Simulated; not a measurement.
## Single-point calculation of TlSnF$_{3}$

- system: TlSnF$_{3}$ (Pm-3m, 5 atoms in the cell)
- method: DFT, PBE, plane waves, PAW, no spin polarisation

The structure was built on a prototype by a generator; it need not be a known phase. The geometry comes from this level: r2SCAN (a point of a series of volumes). It belongs to a series of runs on one base structure; here: volume +8%.

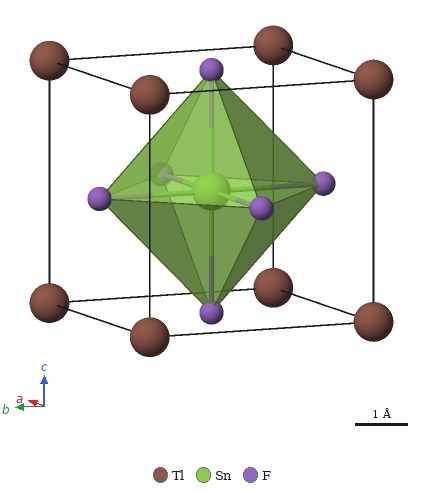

*The structure as given in the input (polyhedral view of the cell of the calculation, seen at an oblique angle; polyhedra are completed across the faces of the cell). An atom can appear more than once, as a periodic image.*

Input:
```yaml
crystal:
  lattice:
    - [4.7721521323, 0.0, 0.0]
    - [0.0, 4.7721521323, 0.0]
    - [0.0, 0.0, 4.7721521323]
  atoms:
    - { symbol: Tl, position: [0.0, 0.0, 0.0] }
    - { symbol: Sn, position: [0.5, 0.5, 0.5] }
    - { symbol: F, position: [0.5, 0.5, 0.0] }
    - { symbol: F, position: [0.5, 0.0, 0.5] }
    - { symbol: F, position: [0.0, 0.5, 0.5] }
kpoints:
  mp_grid: { grid: [2, 2, 2] }
hamiltonian:
  xc: pbe
scf:
  occupations: { method: fermi_dirac, width: 0.02 }
  n_extra_bands: 5
output:
  forces: true
  stress: true
  eigenvalues: true
basis:
  ecutwfc: 260
```

Run on 2 threads of Arm Neoverse V1, 24 GiB of memory available, shared host.

Launch command:
```bash
dft run input.yaml --threads 2 --pin off --max-ram 3686MiB --backend cpu --events-out ev --progress --plain --runs-dir out
```

Output:
```
Warning: basis.ecutwfc = 260 eV is below the records' recommended 420 eV, and the density's cutoff is lower with it unless basis.ecutrho_ratio is high enough to keep the records' density cutoff: compare with a run at a higher cutoff
scf.n_extra_bands = 5 over 24 filled bands (N_el = 48.0): the run solves 29 bands
Engine: dft, aarch64-unknown-linux-gnu
Pseudopotentials: kind: paw
Pseudopotential: Tl, paw, valence charge 13, recommended cutoff 420 eV (normal), Tl.paw
Pseudopotential: Sn, paw, valence charge 14, recommended cutoff 420 eV (normal), Sn.paw
Pseudopotential: F, paw, valence charge 7, recommended cutoff 420 eV (normal), F.paw
Functional definition: PBE
  parameter kappa = 0.804
  parameter beta = 0.06672455060314922
  exchange = pbe_x(kappa = kappa, mu = beta*pi^2/3)
  correlation = pbe_c(beta = beta)
Crystal: 5 atoms, lattice volume = 108.678 Å³
Basis set: ecut = 260 eV, 1021 PW (Γ), exchange–correlation on 54×54×54 points (8 copies of the dense FFT grid, shifted against one another)
Bands: 29, of which v1, the nominal top of the filled ones, is band 24 counted from 1 (23 counted from 0)
Symmetry: 48 space group operations
Space group: Pm-3m (ITA 221), of the structure as read, at distance tolerance 4.8e-5 Å
k-points: 4 of 8
Non-local potential: Tl, projectors of the file, l = 0: 2, l = 1: 2, l = 2: 2, l = 3: 1
Non-local potential: Sn, projectors of the file, l = 0: 2, l = 1: 2, l = 2: 2, l = 3: 2
Non-local potential: F, projectors of the file, l = 0: 2, l = 1: 2, l = 2: 1
PAW form: soft (Blöchl's): semilocal exchange-correlation on the pseudo side does not see the compensation charge
PAW one-centre angular grid: Tl, 590 points (default); XC on 64 Gauss nodes
PAW one-centre angular grid: Sn, 590 points (default); XC on 64 Gauss nodes
PAW one-centre angular grid: F, 110 points (default); XC on 64 Gauss nodes
Initial density: superposition of atomic densities (neutral atoms: chi_scale 0, normalization atom), corrected by the library's trained network
Initial wavefunctions: pseudopotential atomic-orbital guess
Functional: x = pbe(κ = 0.804, μ = 0.2195149727645171), c = pbe(β = 0.06672455060314922)
SCF iter   1: F=—  HF=-19887.713017 eV  |F-HF|=—  |Δ(HF+E_count)|=         —  Δρ=4.84e-2  dr2=6.22e-1  ethr=1.77e-3  ⟨swp⟩=7.5  Hψ=457  notcnv=0
preconditioner: auto → Resta (q_TF=auto, 2.381 Å⁻¹)  ε∞=3.6  [insulator: Δε(μ)=0.685 eV  Ē_g=15.262 eV  σ=0.020 eV  W_gap=1.00  n_scr=26 (ndim 8)  ℏωp=24.7 eV  f_vac=0.074  D(μ)=0.00/eV (n_scr^D=0)  ε∞_Penn≈3.6]
SCF iter   2: F=—  HF=-19887.557332 eV  |F-HF|=—  |Δ(HF+E_count)|=   1.56e-1  Δρ=1.63e-2  dr2=1.22e-1  ethr=1.30e-3  ⟨swp⟩=2.0  Hψ=262  notcnv=0  defer=2
SCF iter   3: F=—  HF=-19887.546330 eV  |F-HF|=—  |Δ(HF+E_count)|=   1.10e-2  Δρ=8.88e-3  dr2=1.82e-2  ethr=2.54e-4  ⟨swp⟩=2.0  Hψ=166  notcnv=0  defer=2
SCF iter   4: F=—  HF=-19887.546103 eV  |F-HF|=—  |Δ(HF+E_count)|=   2.27e-4  Δρ=6.07e-4  dr2=1.58e-4  ethr=3.80e-5  ⟨swp⟩=2.0  Hψ=194  notcnv=0  defer=2
SCF iter   5: F=—  HF=-19887.546147 eV  |F-HF|=—  |Δ(HF+E_count)|=   4.41e-5  Δρ=9.52e-5  dr2=1.37e-5  ethr=3.30e-7  ⟨swp⟩=2.5  Hψ=200  notcnv=0  defer=2
SCF iter   6: F=—  HF=-19887.545934 eV  |F-HF|=—  |Δ(HF+E_count)|=   2.13e-4  Δρ=2.59e-5  dr2=1.00e-6  ethr=2.86e-8  ⟨swp⟩=2.0  Hψ=207  notcnv=0  defer=2
SCF iter   7: F=-19887.545934 eV  HF=-19887.545934 eV  |F-HF|=1.04e-8  |Δ(HF+E_count)|=   5.27e-7  Δρ=6.71e-6  dr2=5.02e-8  ethr=2.08e-10  ⟨swp⟩=8.2  Hψ=489  notcnv=0
SCF 1 converged in 7 iterations: F = -19887.545934 eV  dr2 = 5.02e-8
  greatest PAW one-centre occupation: 1.000 electrons in one spin orbital (limit 2), on the Sn atom at site 1 (counted from 0), in its partial waves of l = 2
SCF converged after 7 iterations
Free energy (F): -19887.545934 eV
Harris-Foulkes:  -19887.545934 eV  (|F-HF|=1.04e-8)
Internal energy: -19887.545934 eV  (E = F + TS)
E sigma→0 (E₀):  -19887.545934 eV
Fermi energy:    6.500163 eV
--- Per-component energies (eV) ---
  E_band       = -307.418606
  E_kinetic    = 1170.456903
  E_local      = -4066.240767  (includes V_loc(G=0)·N_el)
  E_nonlocal   = 470.892858
  E_hartree    = 1737.809350
  E_xc         = -864.043211
  E_vxc        = -558.068192  (∫ρ·V_xc dr)
  E_paw        = -14880.997843  (= ΣΔE_a)
  E_vpaw       = -800.104782  (= ΣTr[D̂ρ^β])
  E_aug_tail   = 0.030418  (compensation charges beyond the density's cutoff)
  E_ewald      = -3455.453641
  E_smearing   = -0.000000  (= −TS)
  E_closure    = -0.000000  (closes the sum)
  Σ components = -19887.545934   (vs F -19887.545934, Δ=0.00e0)
--- Forces (eV/Å), atoms counted from 1 ---
  atom   1  Tl     0.00000000    -0.00000000     0.00000000
  atom   2  Sn     0.00000000     0.00000000     0.00000000
  atom   3  F     -0.00000000     0.00000000     0.00000000
  atom   4  F     -0.00000000     0.00000000     0.00000000
  atom   5  F     -0.00000000    -0.00000000    -0.00000000
  max |Σ_I F_I| component: 1.33e-24 eV/Å
--- Stress (GPa, compression-positive) ---
        0.391368      -0.000000       0.000000
       -0.000000       0.391368       0.000000
        0.000000       0.000000       0.391368
  P = ⅓ Tr σ = 0.3914 GPa (3.914 kbar)
--- Band table (eV) ---
  k-point 0: bands = ["-17.7945", "-17.7945", "-17.7877", "-15.8535", "-15.8535", "-15.8535", "-15.5282", "-15.5282", "-6.4300", "-6.4300", "-6.4118", "-6.4118", "-6.4118", "-0.6272", "-0.3157", "-0.3157", "-0.3157", "1.2971", "1.3673", "1.3673", "1.3673", "1.4712", "1.4712", "1.4712", "9.0986", "9.0986", "9.0986", "12.1971", "12.1971"]
  k-point 1: bands = ["-17.8003", "-17.7883", "-17.6263", "-15.8594", "-15.8594", "-15.8514", "-15.7600", "-15.5430", "-6.4480", "-6.4318", "-6.4318", "-6.4148", "-6.4096", "-1.4521", "-0.7619", "-0.2041", "-0.2041", "1.2706", "1.2706", "1.3385", "1.4491", "1.4491", "1.9525", "3.5753", "7.3986", "9.0984", "9.0984", "9.2118", "10.9790"]
  k-point 2: bands = ["-17.7898", "-17.6182", "-17.6182", "-15.8691", "-15.8569", "-15.8537", "-15.8537", "-15.6517", "-6.4320", "-6.4229", "-6.4207", "-6.4207", "-6.4027", "-2.3188", "-0.5993", "-0.0899", "1.0746", "1.0746", "1.0864", "1.3677", "1.3677", "1.7146", "1.8662", "4.9969", "6.9437", "6.9437", "9.0277", "10.3368", "10.3368"]
  k-point 3: bands = ["-17.6311", "-17.6311", "-17.6311", "-15.8800", "-15.8800", "-15.8673", "-15.8673", "-15.8673", "-6.4350", "-6.4350", "-6.4350", "-6.4144", "-6.4144", "-3.0607", "0.2270", "0.6761", "0.6761", "0.6761", "1.0244", "1.0244", "1.6198", "1.6198", "1.6198", "6.0925", "8.2077", "8.2077", "8.2077", "8.3024", "8.3024"]
```

Results in brief:

- outcome: converged
- space group (tolerance 0.01 Å): Pm-3m (221)
- electrons treated: 48
- free energy: −19887.5459 eV
- Fermi energy: 6.500 eV
- gap on the k-point mesh: 0.85 eV
- pressure: 0.39 GPa
- largest force (length of the vector): under 0.001 eV/Å
- wall time: 0.55 s (CPU time 0.94 s)
- peak memory: 0.29 GiB

Remarks:

The program warns: the cutoff is below the recommended one. So coarse a mesh can miss the band edges, so the true gap of this method can be much smaller, or zero. Spin–orbit coupling is left out, which matters for Tl. The k-point mesh is coarse for a cell of this size, so the results may not be converged.
